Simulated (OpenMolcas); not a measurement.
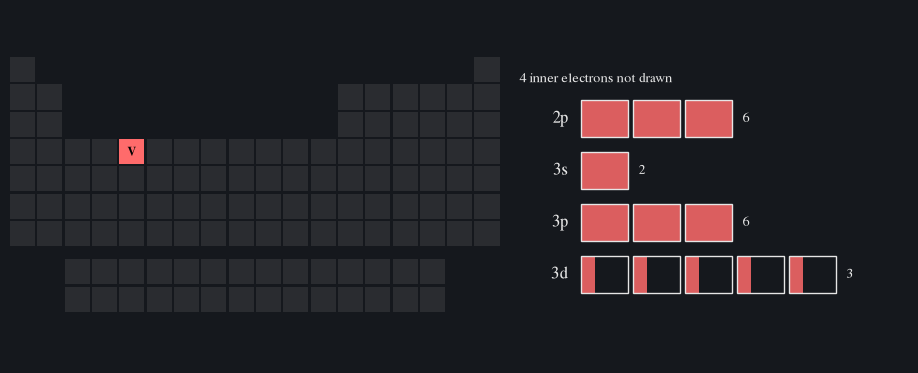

Figure 1. Left, the place of vanadium in the periodic table; right, the outer shells of the leading configuration of the lowest level: a box for each of the 2l + 1 orbitals, shaded by the share of the shell that is filled, with the electron count at the right.

**Run report: V²⁺ complex, multiconfigurational calculation**

System: V²⁺ with 6 ligands (F; octahedron, 2.32 Å), embedded in NaF by model potentials and point charges, whose field is part of the energies.
Method: state-averaged SS-CASPT2, IPEA shift 0.25, imaginary shift 0.1 hartree, closed shells 3s 3p of the metal and the valence shells of the ligands correlated, active space 3 electrons in the shell 3d, basis ANO-RCC-VDZP on the metal and ANO-RCC-VDZP on the ligands, DKH2 scalar Hamiltonian, spin-orbit coupling by RASSI with atomic mean-field integrals (OpenMolcas).

**Results in brief**

- outcome: converged
- energy of the lowest spin-free term: −1549.68091 hartree
- energy of the lowest spin-orbit level: −1549.68096 hartree
- CASPT2 correlation energy: −1.4805 hartree
- largest spread among components of a term: 44.3 cm⁻¹
- lowest reference weight: 0.737
- hardware: 1 thread of Arm Neoverse V2, 24 GiB of memory available, shared host
- wall time: 2.4 min
- peak memory: 0.18 GiB

**Remarks**

Limits: the geometry is set by hand, with no relaxation.

**Input**
```
&GATEWAY
Basis set
V.ANO-RCC-VDZP.
V1 0.0 0.0 0.0 Angstrom
End of basis
Basis set
F.ANO-RCC-VDZP.
L1 2.320000 0.000000 0.000000 Angstrom
L2 0.000000 2.320000 0.000000 Angstrom
L3 0.000000 0.000000 2.320000 Angstrom
End of basis
Basis set
Na.EMB-AIMP.Seijo.6s3p.1s1p.ECP.NaF.
PseudoCharge
* 3 symmetry-unique lattice sites within 7.6 angstrom
End of basis
Basis set
Na.EMB-AIMP.Seijo.0s.0s.ECP.NaF.
PseudoCharge
* 36 symmetry-unique lattice sites within 7.6 angstrom
End of basis
Basis set
F.EMB-AIMP.Seijo.0s.0s.ECP.NaF.
PseudoCharge
* 31 symmetry-unique lattice sites within 7.6 angstrom
End of basis
Symmetry
XYZ
AngMom=0.0 0.0 0.0
AMFI
RICD
XField
1025 Angstrom 0
* Evjen-weighted lattice charges
&SEWARD
&RASSCF
FileOrb=start.orb
Symmetry=1
Spin=4
nActEl=3 0 0
Inactive=18 21
Ras2=5 0
CIRoot=10 10 1
SDav=10
CIMx=300
Iter=150 100
PrWF=0.3
OrbListing=Nothing
MaxOrb=0
LevShft=1.0
>>> COPY $Project.JobIph JOB001
&RASSCF
FileOrb=start.orb
Symmetry=1
Spin=2
nActEl=3 0 0
Inactive=18 21
Ras2=5 0
CIRoot=40 40 1
SDav=40
CIMx=300
Iter=150 100
PrWF=0.3
OrbListing=Nothing
MaxOrb=0
LevShft=1.0
>>> COPY $Project.JobIph JOB002
&RASSI
NrOfJobIphs=2 10 40
1 2 3 4 5 6 7 8 9 10
1 2 3 4 5 6 7 8 9 10 11 12 13 14 15 16 17 18 19 20 21 22 23 24 25 26 27
28 29 30 31 32 33 34 35 36 37 38 39 40
IphNames
JOB001
JOB002
EJob
SpinOrbit
DIPRint=1.0
SOCoupling=1000.0
Subsets=2
Property=9
'ANGMOM' 1 'ANGMOM' 2 'ANGMOM' 3 'MLTPL  1' 1 'MLTPL  1' 2 'MLTPL  1' 3
'AMFI' 1 'AMFI' 2 'AMFI' 3
SOProperty=3
'ANGMOM' 1 'ANGMOM' 2 'ANGMOM' 3
>>> COPY JOB001 $Project.JobIph
&CASPT2
Multistate=10 1 2 3 4 5 6 7 8 9 10
NoMult
Frozen=5 6
IPEA=0.25
Imaginary=0.1
MaxIter=60
WThr=0.0 0.3 0.05
PrWF=0.5
NoMix
>>> COPY JOB002 $Project.JobIph
&CASPT2
Multistate=40 1 2 3 4 5 6 7 8 9 10 11 12 13 14 15 16 17 18 19 20 21 22
23 24 25 26 27 28 29 30 31 32 33 34 35 36 37 38 39 40
NoMult
Frozen=5 6
IPEA=0.25
Imaginary=0.1
MaxIter=60
WThr=0.0 0.3 0.05
PrWF=0.5
NoMix
```

The file start.orb holds starting orbitals from an earlier step. A driver script formed the levels outside the program, from RASSI's spin-orbit matrix and the CASPT2 energies (for multi-state variants, the effective Hamiltonian), averaged over the components of each term or state. The log and the time are those of the CASPT2 step.

Command:
```bash
OMP_NUM_THREADS=1 MOLCAS_MEM=2457 MOLCAS_PROJECT=a pymolcas a.inp > a.log  # once for each step of the input, in one work folder
```

**Output (extracts)**
```
--- CASPT2 ---
Orbital specifications:
      -----------------------

      Symmetry species                           1   2
                                                ag  au
      Frozen orbitals                            5   6
      Inactive orbitals                         13  15
      Active orbitals                            5   0
      Secondary orbitals                        46  52
      Deleted orbitals                           0   0
      Number of basis functions                 69  73
Type of calculation                        SS-CASPT2
      Fock operator                              state-specific
      IPEA shift                                 0.25
      Real shift                                 0.00
      Imaginary shift                            0.10
      The input orbitals will be transformed to quasi-canonical
Reference energy:       -1548.2004226755
      E2 (Non-variational):      -1.4795636426
      Shift correction:          -0.0009271093
      E2 (Variational):          -1.4804907519
      Total energy:           -1549.6809134274
      Residual norm:              0.0000006662
      Reference weight:           0.74565
      Contributions to the CASPT2 correlation energy
      Active & Virtual Only:         -0.0186694759
      One Inactive Excited:          -0.1223419493
      Two Inactive Excited:          -1.3385522175
Reference energy:       -1548.1684177309
      E2 (Non-variational):      -1.4748369422
      Shift correction:          -0.0009146572
      E2 (Variational):          -1.4757515993
      Total energy:           -1549.6441693302
      Residual norm:              0.0000000941
      Reference weight:           0.74690
      Contributions to the CASPT2 correlation energy
      Active & Virtual Only:         -0.0175635284
      One Inactive Excited:          -0.1237564964
      Two Inactive Excited:          -1.3335169174
::    CASPT2 Root  1     Total energy:  -1549.68091343
::    CASPT2 Root  2     Total energy:  -1549.64416933
::    CASPT2 Root  3     Total energy:  -1549.64424215
::    CASPT2 Root  4     Total energy:  -1549.64434479
::    CASPT2 Root  5     Total energy:  -1549.62356953
::    CASPT2 Root  6     Total energy:  -1549.62352230
::    CASPT2 Root  7     Total energy:  -1549.62353500
::    CASPT2 Root  8     Total energy:  -1549.58275883
::    CASPT2 Root  9     Total energy:  -1549.58275742
::    CASPT2 Root 10     Total energy:  -1549.58294290
--- CASPT2 ---
Orbital specifications:
      -----------------------

      Symmetry species                           1   2
                                                ag  au
      Frozen orbitals                            5   6
      Inactive orbitals                         13  15
      Active orbitals                            5   0
      Secondary orbitals                        46  52
      Deleted orbitals                           0   0
      Number of basis functions                 69  73
Type of calculation                        SS-CASPT2
      Fock operator                              state-specific
      IPEA shift                                 0.25
      Real shift                                 0.00
      Imaginary shift                            0.10
      The input orbitals will be transformed to quasi-canonical
Reference energy:       -1548.1256922318
      E2 (Non-variational):      -1.4922752814
      Shift correction:          -0.0009616494
      E2 (Variational):          -1.4932369309
      Total energy:           -1549.6189291627
      Residual norm:              0.0000003402
      Reference weight:           0.74255
      Contributions to the CASPT2 correlation energy
      Active & Virtual Only:         -0.0238900912
      One Inactive Excited:          -0.1265890866
      Two Inactive Excited:          -1.3417961036
Reference energy:       -1548.1256922318
      E2 (Non-variational):      -1.4923568537
      Shift correction:          -0.0009617527
      E2 (Variational):          -1.4933186064
      Total energy:           -1549.6190108382
      Residual norm:              0.0000003415
      Reference weight:           0.74253
      Contributions to the CASPT2 correlation energy
      Active & Virtual Only:         -0.0238902637
      One Inactive Excited:          -0.1266701806
      Two Inactive Excited:          -1.3417964094
::    CASPT2 Root  1     Total energy:  -1549.61892916
::    CASPT2 Root  2     Total energy:  -1549.61901084
::    CASPT2 Root  3     Total energy:  -1549.61492869
::    CASPT2 Root  4     Total energy:  -1549.61494271
::    CASPT2 Root  5     Total energy:  -1549.61495686
::    CASPT2 Root  6     Total energy:  -1549.59557022
::    CASPT2 Root  7     Total energy:  -1549.59809491
::    CASPT2 Root  8     Total energy:  -1549.59809058
::    CASPT2 Root  9     Total energy:  -1549.59815076
::    CASPT2 Root 10     Total energy:  -1549.57985859
::    CASPT2 Root 11     Total energy:  -1549.57986361
::    CASPT2 Root 12     Total energy:  -1549.57986704
::    CASPT2 Root 13     Total energy:  -1549.57652703
::    CASPT2 Root 14     Total energy:  -1549.57652298
::    CASPT2 Root 15     Total energy:  -1549.57672479
::    CASPT2 Root 16     Total energy:  -1549.57321093
::    CASPT2 Root 17     Total energy:  -1549.57302219
::    CASPT2 Root 18     Total energy:  -1549.55880606
::    CASPT2 Root 19     Total energy:  -1549.55883216
::    CASPT2 Root 20     Total energy:  -1549.55880886
::    CASPT2 Root 21     Total energy:  -1549.53570411
::    CASPT2 Root 22     Total energy:  -1549.53582913
::    CASPT2 Root 23     Total energy:  -1549.53581706
::    CASPT2 Root 24     Total energy:  -1549.53573878
::    CASPT2 Root 25     Total energy:  -1549.53577525
::    CASPT2 Root 26     Total energy:  -1549.53573879
::    CASPT2 Root 27     Total energy:  -1549.50855317
::    CASPT2 Root 28     Total energy:  -1549.50859132
::    CASPT2 Root 29     Total energy:  -1549.52191785
::    CASPT2 Root 30     Total energy:  -1549.51872035
```

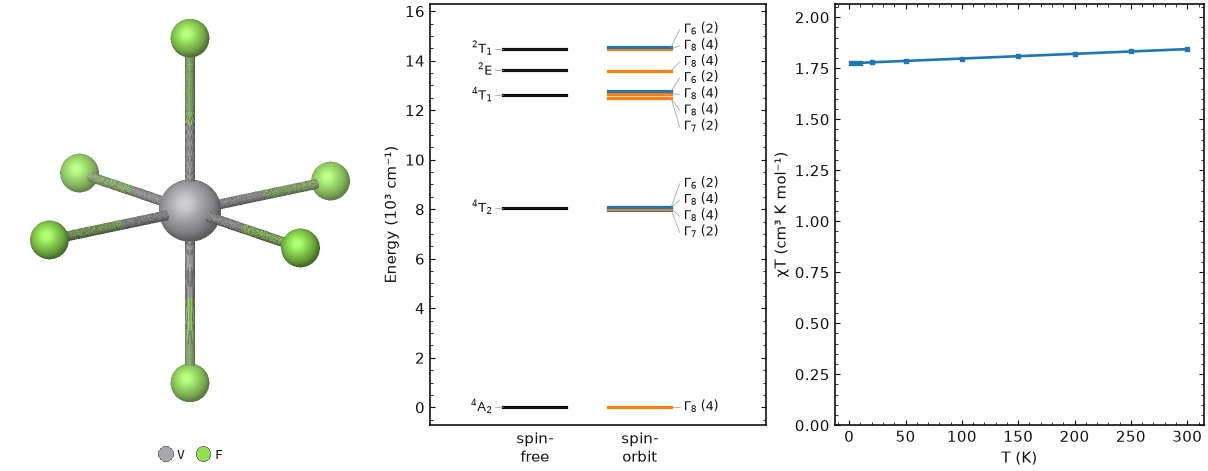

Figure 2. V²⁺ (3d³) as a dopant in NaF, a cluster with its 6 nearest F⁻ at 2.320 Å (octahedron) embedded in model potentials and point charges; the geometry was set, not optimised, and its levels and susceptibility. Labels give the representation in O, Td, D4 or D3 as the site allows (double group for half-integer spin) where it could be assigned and, in brackets, the degeneracy; spin-free states, where drawn, share the zero of the spin-orbit levels. Powder susceptibility by Van Vleck's formula. The ground level is Γ₈, 4-fold degenerate, 100 % from states of spin multiplicity 4. The next level lies at 7,980 cm⁻¹ (Γ₇). The lowest spin-free state is ⁴A₂, from the free-ion F term; of the same spin there follow at 8,050 cm⁻¹ (⁴T₂) and 12,600 cm⁻¹ (⁴T₁) above it. χT is 1.77 cm³ K mol⁻¹ at 2 K and 1.84 at 300 K, an effective moment of 3.84 μB.
